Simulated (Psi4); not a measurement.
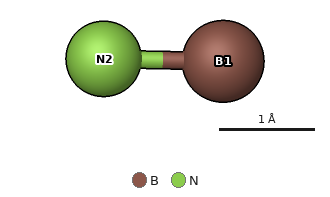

*The structure (ball-and-stick view, seen at a tilt; atoms are numbered from 1 in the order of the input).*

## BN: single-point calculation

- system: BN (boron nitride), multiplicity 3
- method: LCCD/aug-cc-pVTZ, UHF (Psi4 1.11)

The geometry comes from this level: GFN2-xTB.

### Input (input.inp)
```
memory 1600 MB

molecule {
  0 3
  B      0.000000     0.000000     0.000000
  N      0.000000     0.000000     1.268430
  units angstrom
  symmetry c1
}

set {
  reference     uhf
  scf_type      df
  freeze_core   true
  cc_type       conv
  soscf         true
  d_convergence 0.0001
  maxiter       80
}

e_tot, wfn = energy('lccd/aug-cc-pVTZ', return_wfn=True)
```

Launch command:
```bash
psi4 -i input.inp -o input.out -n 1
```

### The program's output
```
Psi4 1.11 release

   => Loading Basis Set <=

    Name: AUG-CC-PVTZ
    Role: ORBITAL
    Keyword: BASIS

         ---------------------------------------------------------
                                   SCF
                              UHF Reference
                        1 Threads,   1525 MiB Core
         ---------------------------------------------------------

  ==> Geometry <==

    Molecular point group: c1
    Full point group: C_inf_v

    Geometry (in Angstrom), charge = 0, multiplicity = 3:

       Center              X                  Y                   Z               Mass
    ------------   -----------------  -----------------  -----------------  -----------------
         B            0.000000000000     0.000000000000    -0.710125130466    11.009305360000
         N            0.000000000000     0.000000000000     0.558304869534    14.003074004430

  Running in c1 symmetry.

  Rotational constants: A = ************  B =      1.69995  C =      1.69995 [cm^-1]
  Rotational constants: A = ************  B =  50963.10668  C =  50963.10668 [MHz]
  Nuclear repulsion =   14.601674805428758

  Charge       = 0
  Multiplicity = 3
  Electrons    = 12
  Nalpha       = 7
  Nbeta        = 5

  ==> Algorithm <==

  SCF Algorithm Type is DF.
  DIIS enabled.
  MOM disabled.
  Fractional occupation disabled.
  Guess Type is SAD.
  Energy threshold   = 1.00e-08
  Density threshold  = 1.00e-04
  Integral threshold = 1.00e-12

  ==> Primary Basis <==

  Basis Set: AUG-CC-PVTZ
    Blend: AUG-CC-PVTZ
    Number of shells: 28
    Number of basis functions: 92
    Number of Cartesian functions: 110
    Spherical Harmonics?: true
    Max angular momentum: 3

   => Loading Basis Set <=

    Name: (AUG-CC-PVTZ AUX)
    Role: JKFIT
    Keyword: DF_BASIS_SCF

  ==> Integral Setup <==

  DFHelper Memory: AOs need 0.015 GiB; user supplied 1.118 GiB.
  SCF_SUBTYPE=INCORE selected. In-core MEM_DF algorithm will be used.
  Using in-core AOs.

  ==> MemDFJK: Density-Fitted J/K Matrices <==

    J tasked:                   Yes
    K tasked:                   Yes
    wK tasked:                   No
    Memory [MiB]:              1144
    Algorithm:                 Core
    Schwarz Cutoff:           1E-12
    Mask sparsity (%):       0.0000
    Fitting Condition:        1E-10

   => Auxiliary Basis Set <=

  Basis Set: (AUG-CC-PVTZ AUX)
    Blend: AUG-CC-PVTZ-JKFIT
    Number of shells: 60
    Number of basis functions: 208
    Number of Cartesian functions: 262
    Spherical Harmonics?: true
    Max angular momentum: 4

  Minimum eigenvalue in the overlap matrix is 3.9086397171E-04.
  Reciprocal condition number of the overlap matrix is 7.7143556921E-05.
    Using symmetric orthogonalization.

  ==> Pre-Iterations <==

  SCF Guess: Superposition of Atomic Densities via on-the-fly atomic UHF (no occupation information).

   -------------------------
    Irrep   Nso     Nmo
   -------------------------
     A         92      92
   -------------------------
    Total      92      92
   -------------------------

  ==> Iterations <==

                           Total Energy        Delta E     RMS |[F,P]|

   @DF-UHF iter SAD:   -77.93542538008509   -7.79354e+01   0.00000e+00
   @DF-UHF iter   1:   -78.94402133161387   -1.00860e+00   4.01078e-03 ADIIS/DIIS
   @DF-UHF iter   2:   -78.98494290884817   -4.09216e-02   2.75965e-03 ADIIS/DIIS
   @DF-UHF iter   3:   -79.01451811905372   -2.95752e-02   3.08548e-04 SOSCF, nmicro=5
   @DF-UHF iter   4:   -79.01646625217833   -1.94813e-03   9.58899e-05 SOSCF, nmicro=5
   @DF-UHF iter   5:   -79.01657562208173   -1.09370e-04   1.88875e-05 SOSCF, nmicro=5
   @DF-UHF iter   6:   -79.01657966242011   -4.04034e-06   3.79416e-06 SOSCF, nmicro=5
   @DF-UHF iter   7:   -79.01657982705102   -1.64631e-07   7.16714e-07 SOSCF, nmicro=5
   @DF-UHF iter   8:   -79.01657983375530   -6.70428e-09   1.56822e-07 SOSCF, nmicro=conv
  Energy and wave function converged.

  ==> Post-Iterations <==

   @Spin Contamination Metric:   3.266441828E-02
   @S^2 Expected:                2.000000000E+00
   @S^2 Observed:                2.032664418E+00
   @S   Expected:                1.000000000E+00
   @S   Observed:                1.000000000E+00

    Orbital Energies [Eh]
    ---------------------

    Alpha Occupied:

       1A    -15.595042     2A     -7.691940     3A     -1.155859
       4A     -0.589155     5A     -0.522802     6A     -0.495437
       7A     -0.447495

    Alpha Virtual:

       8A      0.037324     9A      0.040529    10A      0.042666
      11A      0.052720    12A      0.097542    13A      0.114807
      14A      0.151673    15A      0.161020    16A      0.167349
      17A      0.176607    18A      0.176716    19A      0.179215
      20A      0.247517    21A      0.249346    22A      0.262274
      23A      0.318282    24A      0.355925    25A      0.362577
      26A      0.463454    27A      0.520471    28A      0.520900
      29A      0.591356    30A      0.605163    31A      0.617707
      32A      0.636346    33A      0.636978    34A      0.652345
      35A      0.652432    36A      0.706654    37A      0.717799
      38A      0.720015    39A      0.768927    40A      0.813843
      41A      0.814762    42A      0.893603    43A      0.910646
      44A      0.934523    45A      0.970253    46A      1.044087
      47A      1.188115    48A      1.566827    49A      1.583709
      50A      1.594127    51A      1.598085    52A      1.598131
      53A      1.637887    54A      1.661081    55A      1.778401
      56A      1.844975    57A      1.863866    58A      1.865623
      59A      1.868029    60A      1.882526    61A      1.994758
      62A      2.017640    63A      2.115633    64A      2.115910
      65A      2.190701    66A      2.190720    67A      2.270901
      68A      2.382962    69A      2.404320    70A      2.550437
      71A      2.550494    72A      2.877468    73A      2.889943
      74A      2.925897    75A      3.285413    76A      3.887149
      77A      3.936333    78A      4.186245    79A      4.937527
      80A      4.937552    81A      5.102208    82A      5.103272
      83A      5.164719    84A      5.164886    85A      5.338832
      86A      5.381054    87A      5.399123    88A      5.519226
      89A      5.560637    90A      5.724433    91A      9.567566
      92A     11.396438

    Beta Occupied:

       1A    -15.579295     2A     -7.659954     3A     -1.044510
       4A     -0.519214     5A     -0.446917

    Beta Virtual:

       6A     -0.012332     7A     -0.001807     8A      0.043858
       9A      0.050919    10A      0.053615    11A      0.073759
      12A      0.153410    13A      0.162151    14A      0.163930
      15A      0.167219    16A      0.182210    17A      0.182308
      18A      0.186588    19A      0.187021    20A      0.274068
      21A      0.275350    22A      0.311637    23A      0.338536
      24A      0.391673    25A      0.404712    26A      0.520443
      27A      0.541379    28A      0.541566    29A      0.630720
      30A      0.639097    31A      0.640598    32A      0.661490
      33A      0.661497    34A      0.663234    35A      0.663448
      36A      0.731687    37A      0.739547    38A      0.744760
      39A      0.792311    40A      0.827115    41A      0.827453
      42A      0.923287    43A      0.933279    44A      0.972928
      45A      0.999441    46A      1.059024    47A      1.228153
      48A      1.612184    49A      1.612190    50A      1.624726
      51A      1.625348    52A      1.632167    53A      1.677544
      54A      1.682306    55A      1.813570    56A      1.879668
      57A      1.881147    58A      1.881533    59A      1.907316
      60A      1.915356    61A      2.034097    62A      2.035302
      63A      2.163715    64A      2.163743    65A      2.218353
      66A      2.218357    67A      2.328278    68A      2.430595
      69A      2.438309    70A      2.576893    71A      2.577020
      72A      2.904537    73A      2.934286    74A      2.944239
      75A      3.309568    76A      3.939339    77A      3.948381
      78A      4.208078    79A      4.962940    80A      4.962941
      81A      5.134073    82A      5.134091    83A      5.193445
      84A      5.193477    85A      5.381244    86A      5.386534
      87A      5.419630    88A      5.559943    89A      5.560544
      90A      5.738368    91A      9.594812    92A     11.417083

    Final Occupation by Irrep:
              A
    DOCC [     5 ]
    SOCC [     2 ]
    NA   [     7 ]
    NB   [     5 ]

  @DF-UHF Final Energy:   -79.01657983375530

   => Energetics <=

    Nuclear Repulsion Energy =             14.6016748054287575
    One-Electron Energy =                -135.4888911072831377
    Two-Electron Energy =                  41.8706364680990646
    Total Energy =                        -79.0165798337553156

  UHF NO Occupations:
  HONO-2 :    5  A 1.9855367
  HONO-1 :    6  A 1.0000000
  HONO-0 :    7  A 1.0000000
  LUNO+0 :    8  A 0.0144633
  LUNO+1 :    9  A 0.0015664
  LUNO+2 :   10  A 0.0004070
  LUNO+3 :   11  A 0.0000007

Computation Completed

Properties will be evaluated at   0.000000,   0.000000,   0.000000 [a0]

Properties computed using the SCF density matrix

 Multipole Moments:

 ------------------------------------------------------------------------------------
     Multipole            Electronic (a.u.)      Nuclear  (a.u.)        Total (a.u.)
 ------------------------------------------------------------------------------------

 L = 1.  Multiply by 2.5417464519 to convert [e a0] to [Debye]
 Dipole X            :         -0.0000000            0.0000000           -0.0000000
 Dipole Y            :         -0.0000000            0.0000000           -0.0000000
 Dipole Z            :         -1.7330037            0.6755930           -1.0574106
 Magnitude           :                                                    1.0574106

 ------------------------------------------------------------------------------------

	total time  =          1 seconds =       0.02 minutes
 MINTS: Wrapper to libmints.

   Calculation information:
      Number of threads:                 1
      Number of atoms:                   2
      Number of AO shells:              28
      Number of SO shells:              28
      Number of primitives:             60
      Number of atomic orbitals:       110
      Number of basis functions:        92

      Number of irreps:                  1
      Integral cutoff                 1.00e-12
      Number of functions per irrep: [  92 ]

 OEINTS: Overlap, kinetic, potential, dipole, and quadrupole integrals
         stored in file 35.

      Computing two-electron integrals...done
      Computed 1796907 non-zero two-electron integrals.
        Stored in file 33.

  Module OCC Options:
  ----------------------------------------------------------------------------
  ACTIVE                        => (empty)
  BASIS_RELATIVISTIC            => (empty)
  BENCH                         => (empty)
  CACHELEVEL                    => (empty)
  CCL_ENERGY                    => (empty)
  CC_MAXITER                    => (empty)
  CC_TYPE                       => CONV            !
  CEPA_OS_SCALE                 => (empty)
  CEPA_SOS_SCALE                => (empty)
  CEPA_SS_SCALE                 => (empty)
  CEPA_TYPE                     => (empty)
  CI_TYPE                       => (empty)
  CUBEPROP_BASIS_FUNCTIONS      => (empty)
  CUBEPROP_FILEPATH             => (empty)
  CUBEPROP_ISOCONTOUR_THRESHOLD => (empty)
  CUBEPROP_ORBITALS             => (empty)
  CUBEPROP_TASKS                => (empty)
  CUBIC_BASIS_TOLERANCE         => (empty)
  CUBIC_BLOCK_MAX_POINTS        => (empty)
  CUBIC_GRID_OVERAGE            => (empty)
  CUBIC_GRID_SPACING            => (empty)
  CUTOFF                        => (empty)
  DDX                           => (empty)
  DEBUG                         => (empty)
  DERTYPE                       => (empty)
  DF_BASIS_CC                   => (empty)
  DIE_IF_NOT_CONVERGED          => (empty)
  DIIS_MAX_VECS                 => (empty)
  DIIS_MIN_VECS                 => (empty)
  DKH_ORDER                     => (empty)
  DOCC                          => (empty)
  DO_DIIS                       => (empty)
  DO_LEVEL_SHIFT                => (empty)
  DO_SCS                        => (empty)
  DO_SOS                        => (empty)
  E3_SCALE                      => (empty)
  EA_POLES                      => (empty)
  EKT_EA                        => (empty)
  EKT_IP                        => (empty)
  EP_EA_POLES                   => (empty)
  EP_IP_POLES                   => (empty)
  EP_MAXITER                    => (empty)
  EXTERNAL_POTENTIAL_SYMMETRY   => (empty)
  E_CONVERGENCE                 => 1e-06           !
  FREEZE_CORE                   => TRUE            !
  FREEZE_CORE_POLICY            => (empty)
  FROZEN_DOCC                   => (empty)
  FROZEN_UOCC                   => (empty)
  INTEGRAL_PACKAGE              => (empty)
  IP_POLES                      => (empty)
  LEVEL_SHIFT                   => (empty)
  LITERAL_CFOUR                 => (empty)
  LS_THC_BASIS_TOLERANCE        => (empty)
  LS_THC_DF                     => (empty)
  LS_THC_PRUNING_SCHEME         => (empty)
  LS_THC_RADIAL_POINTS          => (empty)
  LS_THC_SPHERICAL_POINTS       => (empty)
  LS_THC_S_EPSILON              => (empty)
  LS_THC_WEIGHTS_TOLERANCE      => (empty)
  MAT_NUM_COLUMN_PRINT          => (empty)
  MAX_MOGRAD_CONVERGENCE        => (empty)
  MAX_RADIAL_MOMENT             => (empty)
  MBIS_D_CONVERGENCE            => (empty)
  MBIS_MAXITER                  => (empty)
  MBIS_PRUNING_SCHEME           => (empty)
  MBIS_RADIAL_POINTS            => (empty)
  MBIS_SPHERICAL_POINTS         => (empty)
  MOGRAD_DAMPING                => (empty)
  MOLDEN_WITH_VIRTUAL           => (empty)
  MO_MAXITER                    => (empty)
  MO_READ                       => (empty)
  MO_STEP_MAX                   => (empty)
  MO_WRITE                      => (empty)
  MP2_OS_SCALE                  => (empty)
  MP2_SOS_SCALE                 => (empty)
  MP2_SOS_SCALE2                => (empty)
  MP2_SS_SCALE                  => (empty)
  MP2_TYPE                      => (empty)
  MP_TYPE                       => (empty)
  NAT_ORBS                      => (empty)
  NUM_FROZEN_DOCC               => (empty)
  NUM_FROZEN_UOCC               => (empty)
  NUM_GPUS                      => (empty)
  OCC_ORBS_PRINT                => (empty)
  OEPROP                        => (empty)
  OPT_METHOD                    => (empty)
  ORBITAL_OPTIMIZER_PACKAGE     => (empty)
  ORB_OPT                       => FALSE           !
  ORB_RESP_SOLVER               => (empty)
  ORTH_TYPE                     => (empty)
  OS_SCALE                      => (empty)
  PARENT_SYMMETRY               => (empty)
  PCG_BETA_TYPE                 => (empty)
  PCG_CONVERGENCE               => (empty)
  PCG_MAXITER                   => (empty)
  PCM                           => (empty)
  PE                            => (empty)
  PRINT                         => (empty)
  PRINT_NOONS                   => (empty)
  PROPERTIES                    => (empty)
  PROPERTIES_ORIGIN             => (empty)
  PUREAM                        => (empty)
  QC_MODULE                     => (empty)
  RAS1                          => (empty)
  RAS2                          => (empty)
  RAS3                          => (empty)
  RAS4                          => (empty)
  RELATIVISTIC                  => (empty)
  RELAXED                       => (empty)
  REMP_A                        => (empty)
  RESTRICTED_DOCC               => (empty)
  RESTRICTED_UOCC               => (empty)
  RMS_MOGRAD_CONVERGENCE        => (empty)
  R_CONVERGENCE                 => (empty)
  SCF_TYPE                      => DF              !
  SCREENING                     => (empty)
  SCS_TYPE                      => (empty)
  SOCC                          => (empty)
  SOS_TYPE                      => (empty)
  SPIN_SCALE_TYPE               => NONE            !
  SS_SCALE                      => (empty)
  SYMMETRIZE                    => (empty)
  TPDM_ABCD_TYPE                => (empty)
  WFN                           => (empty)
  WFN_TYPE                      => OCEPA           !
  WRITER_FILE_LABEL             => (empty)
  ZORA_BASIS_TOLERANCE          => (empty)
  ZORA_NR_DEBUG                 => (empty)
  ZORA_PRUNING_SCHEME           => (empty)
  ZORA_RADIAL_POINTS            => (empty)
  ZORA_SPHERICAL_POINTS         => (empty)

 ==============================================================================
 ==============================================================================
 ==============================================================================

                             LCCD [CEPA(0)]

 ==============================================================================
 ==============================================================================
 ==============================================================================

	MO spaces per irreps...

	IRREP   FC   AOCC  BOCC  AVIR    BVIR  FV
	==========================================
	   A     2     5     3    85     87     0
	==========================================

	Computing MP2 energy using SCF MOs (Canonical MP2)...
	==============================================================================
	Nuclear Repulsion Energy (a.u.)    :    14.60167480542876
	SCF Energy (a.u.)                  :   -79.01657983375530
	REF Energy (a.u.)                  :   -79.01657983375530
	Alpha-Alpha Contribution (a.u.)    :    -0.04176066320112
	Alpha-Beta Contribution (a.u.)     :    -0.16314454371819
	Beta-Beta Contribution (a.u.)      :    -0.01477709158291
	Scaled_SS Correlation Energy (a.u.):    -0.01884591826134
	Scaled_OS Correlation Energy (a.u.):    -0.19577345246182
	SCS-MP2 Total Energy (a.u.)        :   -79.23119920447847
	SOS-MP2 Total Energy (a.u.)        :   -79.22866774058895
	SCSN-MP2 Total Energy (a.u.)       :   -79.11608628217520
	SCS-MP2-VDW Total Energy (a.u.)    :   -79.25367372710660
	SOS-PI-MP2 Total Energy (a.u.)     :   -79.24498219496077
	MP2 Correlation Energy (a.u.)      :    -0.21968229850222
	MP2 Total Energy (a.u.)            :   -79.23626213225752
	==============================================================================

 ==============================================================================
 ================ Performing LCCD iterations... ===============================
 ==============================================================================

  Iter    E_corr           E_total            DE           T2 RMS
  ----   -------------    ---------------    ----------   ----------
   1     -0.2324679472    -79.2490477810     -1.28e-02     3.78e-07
   2     -0.2379103656    -79.2544901994     -5.44e-03     1.91e-07
   3     -0.2404432391    -79.2570230729     -2.53e-03     9.77e-08
   4     -0.2413857149    -79.2579655487     -9.42e-04     6.17e-08
   5     -0.2418108282    -79.2583906620     -4.25e-04     3.42e-08
   6     -0.2420079899    -79.2585878237     -1.97e-04     1.69e-08
   7     -0.2421020698    -79.2586819036     -9.41e-05     7.47e-09
   8     -0.2421219121    -79.2587017459     -1.98e-05     3.72e-09
   9     -0.2421299195    -79.2587097533     -8.01e-06     2.23e-09
  10     -0.2421307306    -79.2587105644     -8.11e-07     1.32e-09
  11     -0.2421328807    -79.2587127144     -2.15e-06     7.32e-10
  12     -0.2421333643    -79.2587131980     -4.84e-07     4.15e-10

 ==============================================================================
 ======================== LCCD ITERATIONS ARE CONVERGED =======================
 ==============================================================================

	==============================================================================
	================ LCCD [CEPA(0)] FINAL RESULTS ================================
	==============================================================================
	Nuclear Repulsion Energy (a.u.)    :    14.60167480542876
	SCF Energy (a.u.)                  :   -79.01657983375530
	REF Energy (a.u.)                  :   -79.01657983375530
	Alpha-Alpha Contribution (a.u.)    :    -0.04082793288605
	Alpha-Beta Contribution (a.u.)     :    -0.18832684766534
	Beta-Beta Contribution (a.u.)      :    -0.01297858371089
	LCCD Correlation Energy (a.u.)     :    -0.24213336426227
	LCCD Total Energy (a.u.)           :   -79.25871319801757
	==============================================================================

	total time  =         23 seconds =       0.38 minutes

    Psi4 run time: 0:00:23.52
```

### Results in brief

- outcome: converged
- total energy: −79.258713 hartree
- SCF energy: −79.016580 hartree
- MP2 energy: −79.236262 hartree
- correlation energy: −0.242133 hartree
- basis functions: 92
- ⟨S²⟩: 2.033
- hardware: 1 thread of INTEL XEON PLATINUM @ 2.30GHz (Emerald Rapids), 24 GiB of memory available, shared host
- wall time: 25 s
- peak memory: 1.1 GiB

Settings chosen away from the usual ones: soscf set to true; d_convergence set to 0.0001. These settings are looser than, or depart from, a standard set-up, so the numbers are not reference values for this system.
